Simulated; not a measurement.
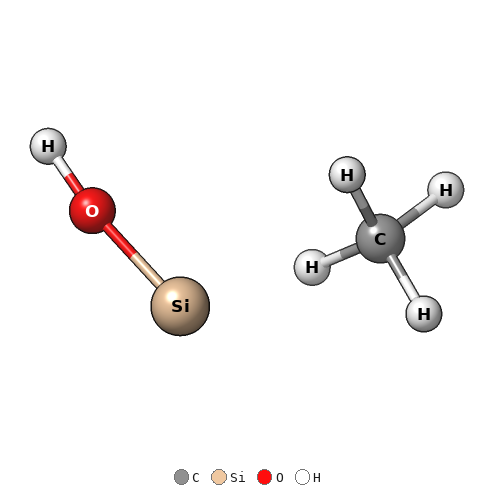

State: charge +1, singlet. Computed geometry: PBE0-D4/def2-TZVP optimisation. No frequency run is at hand to confirm it as a minimum. Properties computed with RKS B3LYP-D4/def2-TZVPP.

What does the calculation give?

The species is CH₅OSi⁺.
- dispersion correction: −15.5 kJ/mol

The B3LYP-D4/def2-TZVPP run behind this (8 atoms in its input) took 2.1 s on 2 threads of Arm Neoverse V2. The host was shared with other jobs. The program was a development build.
